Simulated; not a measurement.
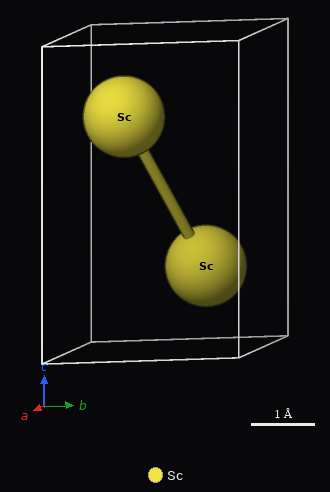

*The structure (ball-and-stick view of the cell of the calculation, seen slightly off an axis). An atom can appear more than once, as a periodic image.*

Near neighbours in the periodic cell (some may lie outside the picture): Sc has 12 Sc at 3.18 to 3.28 Å.

# Single-point calculation of Sc

- system: Sc (P6₃/mmc, 2 atoms in the cell)
- method: DFT, PBEsol, plane waves, PAW, no spin polarisation

**Input**
```yaml
crystal:
  lattice:
    - [3.2760790572, 0.0, 0.0]
    - [-1.6380395286, 2.8371676883, 0.0]
    - [0.0, 0.0, 5.105113392]
  atoms:
    - { symbol: Sc, position: [0.3333333333, 0.6666666667, 0.25] }
    - { symbol: Sc, position: [0.6666666667, 0.3333333333, 0.75] }
kpoints:
  mp_grid: { grid: [12, 12, 6] }
  band_path:
    path:
      - [0.0, 0.0, 0.0]
      - [0.5, 0.0, 0.0]
      - [0.3333333333, 0.3333333333, 0.0]
      - [0.0, 0.0, 0.0]
      - [0.0, 0.0, 0.5]
      - [0.5, 0.0, 0.5]
      - [0.3333333333, 0.3333333333, 0.5]
      - [0.0, 0.0, 0.5]
      - [0.5, 0.0, 0.5]
    npoints: 8
scf:
  occupations: { method: fermi_dirac, width: 0.1 }
hamiltonian:
  xc: pbesol
  pseudopotentials: { kind: paw }
output:
  forces: true
  stress: true
  eigenvalues: true
  populations: true
  write_density: true
  write_potential: true
  elf: true
  volumetric_format: npy
accuracy: medium
```

Launched with:
```bash
dft run input.yaml --threads 1 --pin off --max-ram 2048MiB --backend cpu --events-out ev --progress --plain --runs-dir out
```

**Log**
```
Engine: dft, aarch64-unknown-linux-gnu
Pseudopotentials: kind: paw
Pseudopotential: Sc, paw, valence charge 11, recommended cutoff 420 eV (normal), Sc.paw
Functional definition: PBEsol
  exchange = pbesol_x
  correlation = pbesol_c
Crystal: 2 atoms, lattice volume = 47.451 Å³
Basis set: ecut = 420 eV, 953 PW (Γ), exchange–correlation on 48×48×72 points (8 copies of the dense FFT grid, shifted against one another)
Bands: 15, of which v1, the nominal top of the filled ones, is band 11 counted from 1 (10 counted from 0)
Symmetry: 24 space group operations
Space group: P63/mmc (ITA 194), of the structure as read, at distance tolerance 3.6e-5 Å
k-points: 76 of 864
Non-local potential: Sc, projectors of the file, l = 0: 3, l = 1: 2, l = 2: 3, l = 3: 1
PAW form: soft (Blöchl's): semilocal exchange-correlation on the pseudo side does not see the compensation charge
PAW frozen core: Sc, regenerated for the run's functional, and the local potential with it (the file was generated under x = pbe(κ = 0.804, μ = 0.2195149727645171), c = pbe(β = 0.06672455060314922))
PAW one-centre angular grid: Sc, 590 points (default); XC on 64 Gauss nodes
Initial density: superposition of atomic densities (neutral atoms: chi_scale 0, normalization atom), corrected by the library's trained network
Initial wavefunctions: pseudopotential atomic-orbital guess
Functional: x = pbesol(κ = 0.804, μ = 0.12345679012345678), c = pbesol(β = 0.046)
SCF iter   1: F=—  HF=-4222.804341 eV  |F-HF|=—  |Δ(HF+E_count)|=         —  Δρ=4.26e-3  dr2=8.15e-3  ethr=1.77e-3  ⟨swp⟩=3.1  Hψ=4691  notcnv=0
preconditioner: auto → none  [metal: Δε(μ)=0.034 eV  Ē_g=2.571 eV  σ=0.100 eV  W_gap=0.08  n_scr=8 (ndim 8)  ℏωp=13.2 eV  f_vac=0.000  D(μ)=3.72/eV (n_scr^D=36)  sad-step TF]
SCF iter   2: F=—  HF=-4222.801646 eV  |F-HF|=—  |Δ(HF+E_count)|=   2.69e-3  Δρ=2.08e-3  dr2=2.18e-3  ethr=3.71e-5  ⟨swp⟩=1.8  Hψ=2060  notcnv=0
SCF iter   3: F=—  HF=-4222.801037 eV  |F-HF|=—  |Δ(HF+E_count)|=   6.09e-4  Δρ=1.50e-4  dr2=7.42e-6  ethr=9.93e-6  ⟨swp⟩=3.0  Hψ=2100  notcnv=0
SCF iter   4: F=—  HF=-4222.801008 eV  |F-HF|=—  |Δ(HF+E_count)|=   2.90e-5  Δρ=2.38e-5  dr2=1.84e-7  ethr=3.37e-8  ⟨swp⟩=2.0  Hψ=1398  notcnv=0
iter 5 did not close the SCF: its close was put off for the readings that it lacked (scf_convergence_deferred on its scf_iter line)
SCF iter   5: F=-4222.801008 eV  HF=-4222.801008 eV  |F-HF|=9.33e-10  |Δ(HF+E_count)|=   1.74e-7  Δρ=2.76e-6  dr2=1.50e-9  ethr=8.39e-10  ⟨swp⟩=2.0  Hψ=1822  notcnv=0
SCF iter   6: F=-4222.801008 eV  HF=-4222.801008 eV  |F-HF|=2.00e-11  |Δ(HF+E_count)|=   1.10e-9  Δρ=3.06e-7  dr2=3.31e-11  ethr=6.81e-12  ⟨swp⟩=3.1  Hψ=5242  notcnv=0
SCF 1 converged in 6 iterations: F = -4222.801008 eV  dr2 = 3.31e-11
  greatest PAW one-centre occupation: 0.998 electrons in one spin orbital (limit 2), on the Sc atom at site 1 (counted from 0), in its partial waves of l = 0
NSCF: frozen V_eff on 65 k-points
SCF converged after 6 iterations
Free energy (F): -4222.801008 eV
Harris-Foulkes:  -4222.801008 eV  (|F-HF|=2.00e-11)
Internal energy: -4222.680742 eV  (E = F + TS)
E sigma→0 (E₀):  -4222.740875 eV
Entropy (-TS):   -0.120266 eV (-60.133 meV/atom)
Fermi energy:    9.588290 eV
--- Per-component energies (eV) ---
  E_band       = -326.262916
  E_kinetic    = 521.230764
  E_local      = -1656.078123  (includes V_loc(G=0)·N_el)
  E_nonlocal   = 169.003276
  E_hartree    = 564.066612
  E_xc         = -206.236088
  E_vxc        = -256.507622  (∫ρ·V_xc dr)
  E_paw        = -1864.195209  (= ΣΔE_a)
  E_vpaw       = -232.044458  (= ΣTr[D̂ρ^β])
  E_aug_tail   = 0.000020  (compensation charges beyond the density's cutoff)
  E_ewald      = -1750.730044
  E_core_change = 0.258050  (= ΣΔE_core)
  E_smearing   = -0.120266  (= −TS)
  E_closure    = -0.000000  (closes the sum)
  Σ components = -4222.801008   (vs F -4222.801008, Δ=0.00e0)
--- Forces (eV/Å), atoms counted from 1 ---
  atom   1  Sc     0.00000000     0.00000000    -0.00000000
  atom   2  Sc     0.00000000    -0.00000000     0.00000000
  max |Σ_I F_I| component: 5.55e-17 eV/Å
--- Stress (GPa, compression-positive) ---
       -0.030686       0.000000       0.000000
        0.000000      -0.030686      -0.000000
        0.000000      -0.000000      -0.015274
  P = ⅓ Tr σ = -0.0255 GPa (-0.255 kbar)
--- Band table (eV; the first three rows and the last of 76) ---
  k-point 0: bands = ["-39.5113", "-39.4261", "-18.4715", "-18.0703", "-18.0703", "-17.9940", "-17.9940", "-17.9677", "4.3909", "7.8967", "10.2903", "11.2309", "11.2309", "11.4997", "11.7067"]
  k-point 1: bands = ["-39.5056", "-39.4318", "-18.4390", "-18.0652", "-18.0652", "-18.0027", "-17.9992", "-17.9992", "4.5850", "7.6481", "10.2061", "11.1413", "11.1413", "11.3681", "11.5875"]
  k-point 2: bands = ["-39.4901", "-39.4475", "-18.3493", "-18.0975", "-18.0513", "-18.0513", "-18.0132", "-18.0132", "5.1418", "6.9178", "10.2599", "11.0200", "11.0695", "11.0695", "11.3434"]
  k-point 75: bands = ["-39.4249", "-39.4249", "-18.3633", "-18.3633", "-18.2397", "-18.2397", "-18.0494", "-18.0494", "9.1643", "9.1643", "9.4369", "9.4369", "9.8921", "9.8921", "12.0696"]
--- Löwdin populations: 2 sites ---
  site symbol       q [e]
     0     Sc     10.8765
     1     Sc     10.8765
  spilling = 0.011225 (of n_electrons = 22.000000)
```

**File populations.tsv**
```
# site	symbol	l	j	q
# orbitals = lowdin
# n_electrons = 22.000000
# spilling = 0.011225
0	Sc	0_3S	-	1.964463
0	Sc	0_4S	-	0.953510
0	Sc	1_3P	-	5.986314
0	Sc	2_3D	-	1.972235
1	Sc	0_3S	-	1.964463
1	Sc	0_4S	-	0.953510
1	Sc	1_3P	-	5.986314
1	Sc	2_3D	-	1.972235
```

**File rho_z.tsv**
```
# z_ang	rho[e/angstrom^3]
# format = dft-planar-average/11
# lattice	3.276079057	0.000000000	0.000000000
# lattice	-1.638039529	2.837167688	0.000000000
# lattice	0.000000000	0.000000000	5.105113392
# sites	2
# site	21	0.000000000	1.891445126	1.276278348
# site	21	1.638039529	0.945722563	3.828835044
0.000000	1.252216e-1
0.141809	1.288016e-1
0.283617	1.427166e-1
0.425426	1.798451e-1
0.567235	2.652542e-1
0.709044	4.201750e-1
0.850852	6.307162e-1
0.992661	8.399576e-1
1.134470	9.850679e-1
1.276278	1.035173e0
1.418087	9.850679e-1
1.559896	8.399576e-1
1.701704	6.307162e-1
1.843513	4.201750e-1
1.985322	2.652542e-1
2.127131	1.798451e-1
2.268939	1.427166e-1
2.410748	1.288016e-1
2.552557	1.252216e-1
2.694365	1.288016e-1
2.836174	1.427166e-1
2.977983	1.798451e-1
3.119792	2.652542e-1
3.261600	4.201750e-1
3.403409	6.307162e-1
3.545218	8.399576e-1
3.687026	9.850679e-1
3.828835	1.035173e0
3.970644	9.850679e-1
4.112452	8.399576e-1
4.254261	6.307162e-1
4.396070	4.201750e-1
4.537879	2.652542e-1
4.679687	1.798451e-1
4.821496	1.427166e-1
4.963305	1.288016e-1
```

**File v_z.tsv**
```
# z_ang	v_es[eV]	v_tot[eV]
# format = dft-planar-average/11
# xc	pbesol
# density_cutoff_ev	1680
# datasets	Sc=:simpson_from_first_knot:soft:shift=-672976
# lattice	3.276079057	0.000000000	0.000000000
# lattice	-1.638039529	2.837167688	0.000000000
# lattice	0.000000000	0.000000000	5.105113392
# sites	2
# site	21	0.000000000	1.891445126	1.276278348
# site	21	1.638039529	0.945722563	3.828835044
0.000000	1.010104e1	1.680174e0
0.141809	9.867919e0	1.455349e0
0.283617	9.084138e0	5.612516e-1
0.425426	7.758664e0	-1.127665e0
0.567235	5.950588e0	-3.524055e0
0.709044	3.656353e0	-6.510837e0
0.850852	1.080935e0	-9.739634e0
0.992661	-1.320546e0	-1.266222e1
1.134470	-3.027928e0	-1.469949e1
1.276278	-3.646620e0	-1.543128e1
1.418087	-3.027928e0	-1.469949e1
1.559896	-1.320546e0	-1.266222e1
1.701704	1.080935e0	-9.739634e0
1.843513	3.656353e0	-6.510837e0
1.985322	5.950588e0	-3.524055e0
2.127131	7.758664e0	-1.127665e0
2.268939	9.084138e0	5.612516e-1
2.410748	9.867919e0	1.455349e0
2.552557	1.010104e1	1.680174e0
2.694365	9.867919e0	1.455349e0
2.836174	9.084138e0	5.612516e-1
2.977983	7.758664e0	-1.127665e0
3.119792	5.950588e0	-3.524055e0
3.261600	3.656353e0	-6.510837e0
3.403409	1.080935e0	-9.739634e0
3.545218	-1.320546e0	-1.266222e1
3.687026	-3.027928e0	-1.469949e1
3.828835	-3.646620e0	-1.543128e1
3.970644	-3.027928e0	-1.469949e1
4.112452	-1.320546e0	-1.266222e1
4.254261	1.080935e0	-9.739634e0
4.396070	3.656353e0	-6.510837e0
4.537879	5.950588e0	-3.524055e0
4.679687	7.758664e0	-1.127665e0
4.821496	9.084138e0	5.612516e-1
4.963305	9.867919e0	1.455349e0
```

**Summary**

```tsv
quantity	value
outcome	converged
space group (tolerance 0.01 Å)	P6₃/mmc (194)
electrons treated	22
free energy	−4222.8010 eV
Fermi energy	9.588 eV
pressure	−0.03 GPa
largest force (length of the vector)	under 0.001 eV/Å
hardware	1 thread of Arm Neoverse V1, 112 GiB of memory available, shared host
wall time	4.8 s
peak memory	0.33 GiB
```

**Notes**

Settings chosen away from the usual ones: accuracy = "medium", kpoints.mp_grid.grid = [12, 12, 6]. These settings are looser than, or depart from, a standard set-up, so the numbers are not reference values for this system.
